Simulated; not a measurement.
**Geometry relaxation of NaHg2**

- system: NaHg2 (3 atoms in the cell)
- method: DFT PBE, scalar-relativistic, plane waves, PAW, no spin polarisation

The structure was made by a generator, so it may or may not be a known phase. Figures and captions count atoms from 1; the log counts them from 0 in places.

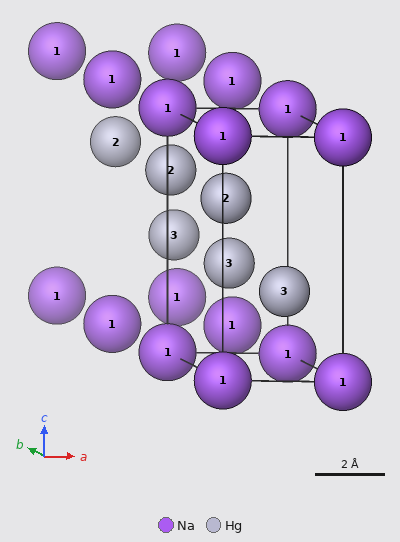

Figure 1. The input geometry (spheres-only view of the cell of the calculation, repeated 1 × 3 × 1, seen slightly off an axis; atoms are numbered from 1 in the order of the input).

## Input
```yaml
crystal:
  lattice:
    - [3.5122376598, 2.86e-08, 0.0]
    - [-1.7561188547, 3.0416870233, 0.0]
    - [0.0, 0.0, 7.4021120275]
  atoms:
    - { symbol: Na, position: [0.0, 0.0, 0.0] }
    - { symbol: Hg, position: [0.3333333333, 0.6666666667, 0.670211] }
    - { symbol: Hg, position: [0.6666666667, 0.3333333333, 0.329789] }
basis:
  ecutwfc: 420
kpoints:
  mp_grid: { grid: [18, 18, 6] }
hamiltonian:
  xc: pbe
scf:
  occupations: { method: gaussian, width: 0.1 }
output:
  forces: true
  stress: true
  eigenvalues: true
relax:
  adjacent_minimum: "off"
  f_tol: 0.01
  max_steps: 30
  cell: { stress_tol: 0.1, fix: [volume] }
```

Command:
```bash
dft run input.yaml --threads 1 --pin off --max-ram 3072MiB --backend cpu --events-out ev --progress --plain --runs-dir out
```

## What the program printed
```
Engine: dft, aarch64-unknown-linux-gnu
Pseudopotentials: kind: paw
Pseudopotential: Na, paw, valence charge 9, recommended cutoff 420 eV (normal), Na.paw
Pseudopotential: Hg, paw, valence charge 20, recommended cutoff 420 eV (normal), Hg.paw
Functional definition: PBE
  parameter kappa = 0.804
  parameter beta = 0.06672455060314922
  exchange = pbe_x(kappa = kappa, mu = beta*pi^2/3)
  correlation = pbe_c(beta = beta)
Crystal: 3 atoms, lattice volume = 79.078 Å³
Basis set: ecut = 420 eV, 1543 PW (Γ), exchange–correlation on 48×48×100 points (8 copies of the dense FFT grid, shifted against one another)
Bands: 30, of which v1, the nominal top of the filled ones, is band 25 counted from 1 (24 counted from 0)
Symmetry: 12 space group operations
Space group: P-3m1 (ITA 164), of the structure as read, at distance tolerance 4.3e-5 Å
k-points: 202 of 1944
Non-local potential: Na, projectors of the file, l = 0: 3, l = 1: 2, l = 2: 1
Non-local potential: Hg, projectors of the file, l = 0: 3, l = 1: 2, l = 2: 2, l = 3: 1
PAW form: soft (Blöchl's): semilocal exchange-correlation on the pseudo side does not see the compensation charge
PAW one-centre angular grid: Na, 110 points (default); XC on 64 Gauss nodes
PAW one-centre angular grid: Hg, 590 points (default); XC on 64 Gauss nodes
Initial density: superposition of atomic densities (neutral atoms: chi_scale 0, normalization atom), corrected by the library's trained network
Initial wavefunctions: pseudopotential atomic-orbital guess
Functional: x = pbe(κ = 0.804, μ = 0.2195149727645171), c = pbe(β = 0.06672455060314922)
SCF iter   1: F=—  HF=-29113.790828 eV  |F-HF|=—  |Δ(HF+E_count)|=         —  Δρ=2.05e-3  dr2=1.58e-2  ethr=1.77e-3  ⟨swp⟩=5.9  Hψ=22668  notcnv=0
preconditioner: auto → LDOS  [metal: Δε(μ)=0.020 eV  Ē_g=10.372 eV  σ=0.100 eV  W_gap=0.11  n_scr=22 (ndim 8)  ℏωp=20.9 eV  f_vac=0.028  D(μ)=1.18/eV (n_scr^D=2)  β→1.0]
SCF iter   2: F=—  HF=-29113.789998 eV  |F-HF|=—  |Δ(HF+E_count)|=   8.30e-4  Δρ=1.89e-3  dr2=3.98e-3  ethr=3.22e-5  ⟨swp⟩=2.0  Hψ=10062  notcnv=0
SCF iter   3: F=—  HF=-29113.789192 eV  |F-HF|=—  |Δ(HF+E_count)|=   8.06e-4  Δρ=6.54e-4  dr2=9.91e-4  ethr=8.13e-6  ⟨swp⟩=2.3  Hψ=8979  notcnv=0
SCF iter   4: F=—  HF=-29113.789039 eV  |F-HF|=—  |Δ(HF+E_count)|=   1.53e-4  Δρ=1.70e-4  dr2=9.44e-5  ethr=2.02e-6  ⟨swp⟩=2.5  Hψ=8645  notcnv=0
SCF iter   5: F=—  HF=-29113.789046 eV  |F-HF|=—  |Δ(HF+E_count)|=   7.23e-6  Δρ=4.93e-5  dr2=3.04e-6  ethr=1.93e-7  ⟨swp⟩=2.3  Hψ=8741  notcnv=0
SCF iter   6: F=—  HF=-29113.789046 eV  |F-HF|=—  |Δ(HF+E_count)|=   2.14e-7  Δρ=9.64e-6  dr2=1.01e-7  ethr=6.20e-9  ⟨swp⟩=2.0  Hψ=8876  notcnv=0
SCF iter   7: F=-29113.789046 eV  HF=-29113.789046 eV  |F-HF|=8.10e-9  |Δ(HF+E_count)|=   9.66e-8  Δρ=3.59e-6  dr2=6.53e-9  ethr=2.04e-10  ⟨swp⟩=8.1  Hψ=23752  notcnv=0
SCF 1 converged in 7 iterations: F = -29113.789046 eV  dr2 = 6.53e-9
  greatest PAW one-centre occupation: 1.000 electrons in one spin orbital (limit 2), on the Hg atom at site 2 (counted from 0), in its partial waves of l = 0
relax step   1: F+E_penalty+E_count = -29113.78904619 eV  Δ(F+E_penalty+E_count) = +0.000e0 eV  max|allowed force component| = 8.759e-3 eV/Å  Δτ_max = 0.0000 Å  P = +0.624 GPa  Ω = 79.078 Å³  fix = [volume]  reactions: volume +0.624 GPa  (7 SCF iters, dr2 threshold 1.00e-7 eV, accepted)
Initial density: handed on by an earlier stage of this run
Initial wavefunctions: those handed on with the density
iter 1 solved again at ethr=1.53e-7 eV; its pass at ethr=3.10e-3 eV (dr2=7.49e-5 eV) is discarded
SCF iter   1: F=—  HF=-29113.789227 eV  |F-HF|=—  |Δ(HF+E_count)|=         —  Δρ=1.21e-4  dr2=3.27e-5  ethr=1.53e-7  ⟨swp⟩=2.8  Hψ=27027  notcnv=0
preconditioner: auto → LDOS  [metal: Δε(μ)=0.022 eV  Ē_g=10.420 eV  σ=0.100 eV  W_gap=0.12  n_scr=22 (ndim 8)  ℏωp=20.9 eV  f_vac=0.018  D(μ)=1.22/eV (n_scr^D=2)  β→1.0]
SCF iter   2: F=—  HF=-29113.789243 eV  |F-HF|=—  |Δ(HF+E_count)|=   1.64e-5  Δρ=1.05e-4  dr2=1.88e-5  ethr=6.67e-8  ⟨swp⟩=2.0  Hψ=8605  notcnv=0
SCF iter   3: F=—  HF=-29113.789239 eV  |F-HF|=—  |Δ(HF+E_count)|=   3.79e-6  Δρ=1.61e-5  dr2=7.59e-7  ethr=3.83e-8  ⟨swp⟩=2.0  Hψ=8939  notcnv=0
SCF iter   4: F=-29113.789239 eV  HF=-29113.789239 eV  |F-HF|=2.00e-8  |Δ(HF+E_count)|=   9.93e-8  Δρ=3.88e-6  dr2=4.21e-8  ethr=9.29e-11  ⟨swp⟩=3.1  Hψ=23707  notcnv=0
SCF 2 converged in 4 iterations: F = -29113.789239 eV  dr2 = 4.21e-8
relax step   2: F+E_penalty+E_count = -29113.78923935 eV  Δ(F+E_penalty+E_count) = -1.932e-4 eV  max|allowed force component| = 4.345e-3 eV/Å  Δτ_max = 0.0020 Å  P = +0.607 GPa  Ω = 79.078 Å³  energy of the carried Pulay correction = +1.103e-6 eV  fix = [volume]  reactions: volume +0.607 GPa  (4 SCF iters, dr2 threshold 4.55e-8 eV, accepted)
iter 1 solved again at ethr=4.29e-7 eV; its pass at ethr=3.10e-3 eV (dr2=2.10e-4 eV) is discarded
SCF iter   1: F=—  HF=-29113.789482 eV  |F-HF|=—  |Δ(HF+E_count)|=         —  Δρ=3.84e-4  dr2=2.46e-4  ethr=4.29e-7  ⟨swp⟩=3.0  Hψ=32725  notcnv=0
preconditioner: auto → LDOS  [metal: Δε(μ)=0.019 eV  Ē_g=10.419 eV  σ=0.100 eV  W_gap=0.11  n_scr=24 (ndim 8)  ℏωp=20.9 eV  f_vac=0.017  D(μ)=1.10/eV (n_scr^D=2)  β→1.0]
SCF iter   2: F=—  HF=-29113.789461 eV  |F-HF|=—  |Δ(HF+E_count)|=   2.14e-5  Δρ=2.43e-4  dr2=8.92e-5  ethr=4.29e-7  ⟨swp⟩=2.0  Hψ=8599  notcnv=0
SCF iter   3: F=—  HF=-29113.789475 eV  |F-HF|=—  |Δ(HF+E_count)|=   1.37e-5  Δρ=7.34e-5  dr2=1.50e-5  ethr=1.82e-7  ⟨swp⟩=2.0  Hψ=8587  notcnv=0
SCF iter   4: F=—  HF=-29113.789471 eV  |F-HF|=—  |Δ(HF+E_count)|=   3.11e-6  Δρ=1.73e-5  dr2=1.16e-6  ethr=3.05e-8  ⟨swp⟩=2.5  Hψ=9850  notcnv=0
SCF iter   5: F=-29113.789471 eV  HF=-29113.789471 eV  |F-HF|=1.98e-8  |Δ(HF+E_count)|=   9.03e-8  Δρ=4.59e-6  dr2=2.89e-8  ethr=6.59e-11  ⟨swp⟩=3.3  Hψ=24127  notcnv=0
SCF 3 converged in 5 iterations: F = -29113.789471 eV  dr2 = 2.89e-8
relax step   3: F+E_penalty+E_count = -29113.78947131 eV  Δ(F+E_penalty+E_count) = -2.320e-4 eV  max|allowed force component| = 9.947e-3 eV/Å  Δτ_max = 0.0015 Å  P = +0.526 GPa  Ω = 79.078 Å³  energy of the carried Pulay correction = +7.122e-6 eV  fix = [volume]  reactions: volume +0.526 GPa  (5 SCF iters, dr2 threshold 3.23e-8 eV, accepted)
Basis set: ecut = 420 eV, 1543 PW (Γ), exchange–correlation on 48×48×108 points (8 copies of the dense FFT grid, shifted against one another)
Initial wavefunctions: pseudopotential atomic-orbital guess (no wavefunctions were taken with the density)
iter 1 solved again at ethr=9.43e-9 eV; its pass at ethr=3.10e-3 eV (dr2=4.62e-6 eV) is discarded
SCF iter   1: F=—  HF=-29113.789218 eV  |F-HF|=—  |Δ(HF+E_count)|=         —  Δρ=1.47e-4  dr2=4.50e-7  ethr=9.43e-9  ⟨swp⟩=4.0  Hψ=38789  notcnv=0
preconditioner: auto → LDOS  [metal: Δε(μ)=0.021 eV  Ē_g=10.415 eV  σ=0.100 eV  W_gap=0.12  n_scr=24 (ndim 8)  ℏωp=20.9 eV  f_vac=0.018  D(μ)=1.10/eV (n_scr^D=2)  β→1.0]
SCF iter   2: F=—  HF=-29113.789453 eV  |F-HF|=—  |Δ(HF+E_count)|=   2.35e-4  Δρ=6.03e-6  dr2=2.45e-8  ethr=9.18e-10  ⟨swp⟩=2.0  Hψ=9421  notcnv=0
SCF iter   3: F=—  HF=-29113.789453 eV  |F-HF|=—  |Δ(HF+E_count)|=   3.18e-9  Δρ=4.59e-6  dr2=1.73e-8  ethr=5.01e-11  ⟨swp⟩=2.0  Hψ=10619  notcnv=0
SCF iter   4: F=—  HF=-29113.789453 eV  |F-HF|=—  |Δ(HF+E_count)|=   3.52e-9  Δρ=1.80e-6  dr2=2.27e-9  ethr=3.53e-11  ⟨swp⟩=2.4  Hψ=8647  notcnv=0
SCF iter   5: F=—  HF=-29113.789453 eV  |F-HF|=—  |Δ(HF+E_count)|=  8.44e-10  Δρ=4.36e-7  dr2=1.51e-10  ethr=4.64e-12  ⟨swp⟩=2.1  Hψ=8949  notcnv=0
SCF iter   6: F=-29113.789453 eV  HF=-29113.789453 eV  |F-HF|=1.09e-11  |Δ(HF+E_count)|=  4.00e-11  Δρ=5.71e-8  dr2=3.38e-12  ethr=1.00e-12  ⟨swp⟩=4.1  Hψ=19533  notcnv=0
SCF 4 converged in 6 iterations: F = -29113.789453 eV  dr2 = 3.38e-12
relax step   4: F+E_penalty+E_count = -29113.78945286 eV  Δ(F+E_penalty+E_count) = +1.845e-5 eV  max|allowed force component| = 9.851e-3 eV/Å  Δτ_max = 0.0000 Å  P = +0.526 GPa  Ω = 79.078 Å³  fix = [volume]  reactions: volume +0.526 GPa  stress off target by 6.81e-2 GPa on what of the cell is left free  SCF on the basis re-selected at this cell (its energy is not comparable with the rows above)  (6 SCF iters)
```

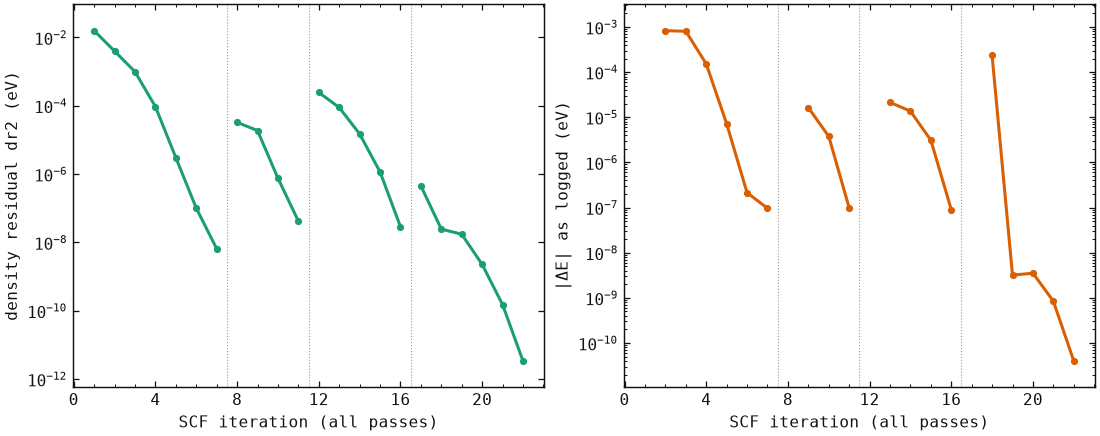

Figure 2. Convergence of the self-consistent field: density residual dr2 and size of the energy change against the SCF iteration. The dotted lines part the SCF passes of the relaxation: geometry steps, rejected trials and re-solves on a re-selected basis. The passes take 7, 4, 5 and 6 iterations.

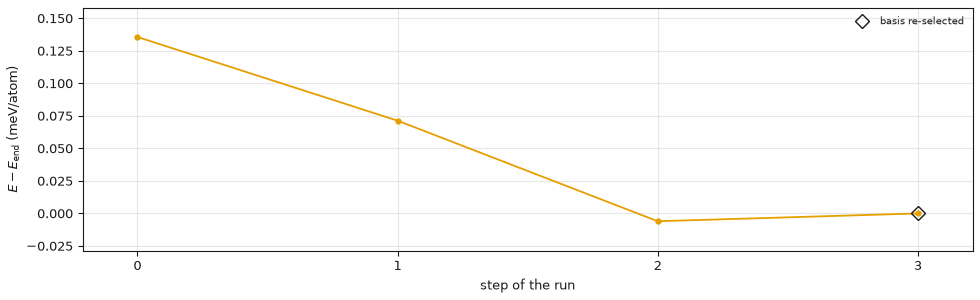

Figure 3. Progress of the relaxation, step by step (the first geometry is step 0 here and step 1 in the log).

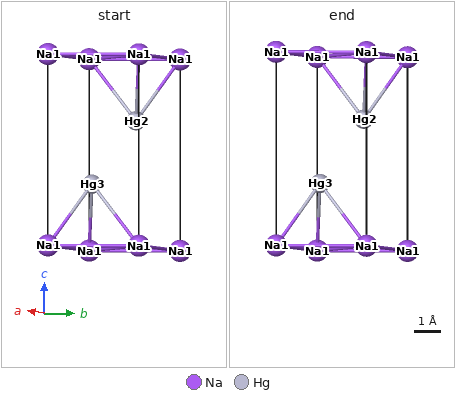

Figure 4. Before (left) and after (right) the relaxation, at one scale (ball-and-stick view of the cell of the calculation, seen at an oblique angle). The atoms keep their places relative to the cell (all moves are under 0.005 Å). The drawn cell changes at constant volume: a = b 3.512 → 3.492 Å (−0.6 %), c 7.402 → 7.489 Å (+1.2 %). Among the contacts that change: Na1–Na1 3.512 → 3.492 Å, Na1–Hg2 3.173 → 3.185 Å. The space group stays P-3m1 (No. 164). Over 2 geometry steps the energy falls by 0.1 meV per atom. The largest force component goes from 0.0088 to 0.0099 eV/Å. The pressure goes from 0.62 to 0.53 GPa. A last SCF at the same geometry on a re-selected plane-wave basis shifts the energy by +0.0 meV per atom. (Atoms are counted from 1 in the order of the input.)

```
basis re-selected at this cell: Δ(F+E_penalty+E_count) = +1.845e-5 eV, ΔP = -0.000 GPa vs the last step (what re-selecting the basis moved, of the pressure what is left beyond the Pulay correction that the steps carried, after the strain that the cell walked since its last selection, with what the two solves' SCF thresholds leave and, on support functions, any second-order correction that the steps lacked; it is no measure of the basis error at this ecutwfc). The dense FFT grid was sized anew with the basis: this SCF ran on 24×24×54 points, the steps before it on 24×24×50, so part of this shift can come from that change (see relax.cell in the input reference). This SCF's stress stands 6.81e-2 GPa from its target on what of the cell is left free (relax.cell.stress_tol is 1.00e-1 GPa) and its largest allowed force component is 9.85e-3 eV/Å (relax.f_tol is 1.00e-2 eV/Å): within both
SCF converged after 6 iterations
Free energy (F): -29113.789453 eV
Harris-Foulkes:  -29113.789453 eV  (|F-HF|=1.09e-11)
Internal energy: -29113.783949 eV  (E = F + TS)
E sigma→0 (E₀):  -29113.786701 eV
Entropy (-TS):   -0.005504 eV (-1.835 meV/atom)
Fermi energy:    9.914056 eV
--- Per-component energies (eV) ---
  E_band       = -1145.609430
  E_kinetic    = 1329.906205
  E_local      = -7429.501314  (includes V_loc(G=0)·N_el)
  E_nonlocal   = 259.285297
  E_hartree    = 3097.961238
  E_xc         = -480.336663
  E_vxc        = -575.184239  (∫ρ·V_xc dr)
  E_paw        = -20153.078666  (= ΣΔE_a)
  E_vpaw       = -926.039618  (= ΣTr[D̂ρ^β])
  E_aug_tail   = 0.001848  (compensation charges beyond the density's cutoff)
  E_ewald      = -5738.021895
  E_smearing   = -0.005504  (= −TS)
  E_closure    = -0.000000  (closes the sum)
  Σ components = -29113.789453   (vs F -29113.789453, Δ=0.00e0)
--- Forces (eV/Å), atoms counted from 1 ---
  atom   1  Na     0.00000000     0.00000000     0.00000000
  atom   2  Hg     0.00000000     0.00000000     0.00985097
  atom   3  Hg    -0.00000000    -0.00000000    -0.00985097
  max |Σ_I F_I| component: 2.31e-18 eV/Å
--- Stress (GPa, compression-positive) ---
        0.559644      -0.000000       0.000000
       -0.000000       0.559644       0.000000
        0.000000       0.000000       0.457543
  P = ⅓ Tr σ = 0.5256 GPa (5.256 kbar)
--- Band table (eV; the first three rows and the last of 202) ---
  k-point 0: bands = ["-105.1017", "-105.1013", "-53.5702", "-53.5562", "-53.5259", "-53.5259", "-53.5227", "-53.5227", "-42.9486", "-14.8569", "-14.8568", "-14.8568", "2.0581", "2.2984", "2.8112", "2.8112", "2.8185", "2.8476", "2.8476", "3.1917", "3.1917", "3.4609", "3.4609", "5.1740", "7.4519", "15.2880", "15.6580", "19.4647", "19.4647", "21.1597"]
  k-point 1: bands = ["-105.1017", "-105.1013", "-53.5702", "-53.5562", "-53.5259", "-53.5259", "-53.5227", "-53.5227", "-42.9486", "-14.8569", "-14.8568", "-14.8568", "2.0923", "2.2984", "2.8115", "2.8115", "2.8310", "2.8473", "2.8473", "3.1926", "3.1926", "3.4598", "3.4598", "4.9004", "7.9155", "13.6882", "17.3403", "19.5339", "19.5339", "20.9889"]
  k-point 2: bands = ["-105.1017", "-105.1013", "-53.5702", "-53.5562", "-53.5259", "-53.5259", "-53.5227", "-53.5227", "-42.9486", "-14.8569", "-14.8568", "-14.8568", "2.1654", "2.2983", "2.8123", "2.8123", "2.8467", "2.8467", "2.8665", "3.1945", "3.1945", "3.4576", "3.4576", "4.4680", "8.9215", "12.0751", "19.1445", "19.7240", "19.7240", "20.6270"]
  k-point 201: bands = ["-105.1013", "-105.1013", "-53.5629", "-53.5629", "-53.5327", "-53.5297", "-53.5297", "-53.5278", "-42.9449", "-14.8956", "-14.8956", "-14.8468", "2.5002", "2.5593", "2.5593", "2.9747", "3.0141", "3.0141", "3.1065", "3.3423", "3.4217", "3.4217", "7.8413", "7.8413", "10.7252", "10.7252", "10.7372", "12.1884", "15.5738", "15.5738"]
--- Relaxed structure (3 steps of the walk, 3 accepted, 1 SCFs on fresh bases) ---
  F+E_penalty+E_count = -29113.78945286 eV   max|allowed force component| = 9.851e-3 eV/Å   (the final SCF, on the basis selected at the relaxed cell)
  cell:  # Å, volume = 79.0777 Å³
    - [3.4919161224356956, 2.8452703558220962e-8, 6.550902512674401e-19]
    - [-1.7459580858586117, 3.024088055687413, 6.55090251267319e-19]
    - [1.3806159574572829e-18, 2.3912970290540095e-18, 7.488517307370755]
  atoms:
    - { symbol: Na, position: [1.7425541156415193e-34, -2.4667567923751596e-34, 5.795634610449096e-69] }
    - { symbol: Hg, position: [0.3333333333333332, 0.6666666666666665, 0.670679476797623] }
    - { symbol: Hg, position: [0.6666666666666665, 0.3333333333333333, 0.3293205232023769] }
```

## Trajectory as extended XYZ (Å, eV, eV/Å), 4 frames, from step=1 to step=4
```
3
Lattice="3.5122 0.0000 0.0000 -1.7561 3.0417 0.0000 0.0000 0.0000 7.4021" Properties=species:S:1:pos:R:3:forces:R:3 step=1 energy=-29113.78905 pressure_GPa=0.62
Na    0.0000    0.0000    0.0000    0.0000   0.0000   0.0000
Hg    0.0000    2.0278    4.9610    0.0000   0.0000   0.0088
Hg    1.7561    1.0139    2.4411    0.0000   0.0000  -0.0088
3
Lattice="3.5091 0.0000 0.0000 -1.7545 3.0389 0.0000 0.0000 0.0000 7.4155" Properties=species:S:1:pos:R:3:forces:R:3 step=2 energy=-29113.78924 pressure_GPa=0.61
Na    0.0000    0.0000    0.0000    0.0000   0.0000   0.0000
Hg    0.0000    2.0260    4.9719    0.0000   0.0000   0.0043
Hg    1.7545    1.0130    2.4436    0.0000   0.0000  -0.0043
3
Lattice="3.4919 0.0000 0.0000 -1.7460 3.0241 0.0000 0.0000 0.0000 7.4885" Properties=species:S:1:pos:R:3:forces:R:3 step=3 energy=-29113.78947 pressure_GPa=0.53
Na    0.0000    0.0000    0.0000    0.0000   0.0000   0.0000
Hg    0.0000    2.0161    5.0224    0.0000   0.0000   0.0099
Hg    1.7460    1.0080    2.4661    0.0000   0.0000  -0.0099
3
Lattice="3.4919 0.0000 0.0000 -1.7460 3.0241 0.0000 0.0000 0.0000 7.4885" Properties=species:S:1:pos:R:3:forces:R:3 step=4 energy=-29113.78945 pressure_GPa=0.53
Na    0.0000    0.0000    0.0000    0.0000   0.0000   0.0000
Hg    0.0000    2.0161    5.0224    0.0000   0.0000   0.0099
Hg    1.7460    1.0080    2.4661    0.0000   0.0000  -0.0099
```

## Summary

| quantity | value |
| --- | --- |
| outcome | converged |
| space group (tolerance 0.01 Å) | P-3m1 (164) |
| electrons treated | 49 |
| free energy | −29113.7895 eV |
| Fermi energy | 9.914 eV |
| gap on the k-point mesh | none (metallic) |
| pressure | 0.53 GPa |
| final volume | 79.08 Å³ |
| largest force (length of the vector) at the end | 0.010 eV/Å |
| final cell | a = 3.492 Å, b = 3.492 Å, c = 7.489 Å, α = 90.00°, β = 90.00°, γ = 120.00° |
| hardware | 1 thread of Arm Neoverse V2, 24 GiB of memory available, shared host |
| wall time | 66 s |
| peak memory | 0.59 GiB |

## Remarks

Spin–orbit coupling is left out, which matters for Hg.
